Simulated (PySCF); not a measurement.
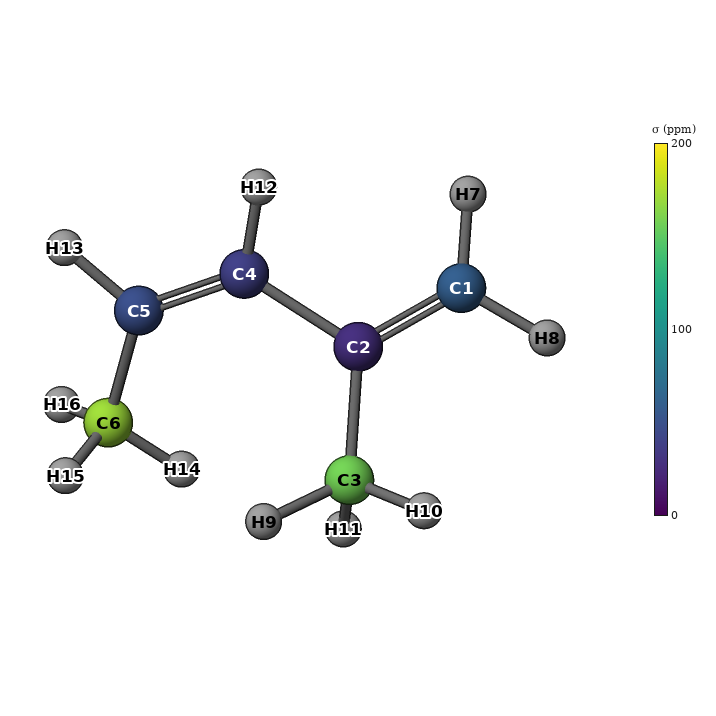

Atoms are coloured by their isotropic NMR shieldings (C only, the others grey). Geometry: a frame of a GFN2-xTB molecular-dynamics simulation, not a minimum. Properties computed with GIAO PBE0/pcSseg-1 NMR shielding, non-relativistic, gas phase (PySCF 2.14.0).

**Which C atom is the most shielded (lowest chemical shift)?**

C6 (170.6 ppm).

**Which C atom is the least shielded (highest chemical shift)?**

C2 (28.0 ppm).

**How wide is the range of C shifts?**

142.6 ppm.

Give the isotropic NMR shieldings of the C atoms atom by atom.

```json
{"atom": "C1", "σ (ppm)": "59.4"}
{"atom": "C2", "σ (ppm)": "28.0"}
{"atom": "C3", "σ (ppm)": "157.8"}
{"atom": "C4", "σ (ppm)": "38.5"}
{"atom": "C5", "σ (ppm)": "49.1"}
{"atom": "C6", "σ (ppm)": "170.6"}
```

Timing: the PBE0/pcSseg-1 NMR shielding run behind this (16 atoms in its input) took 43 s on one thread (processor not recorded).
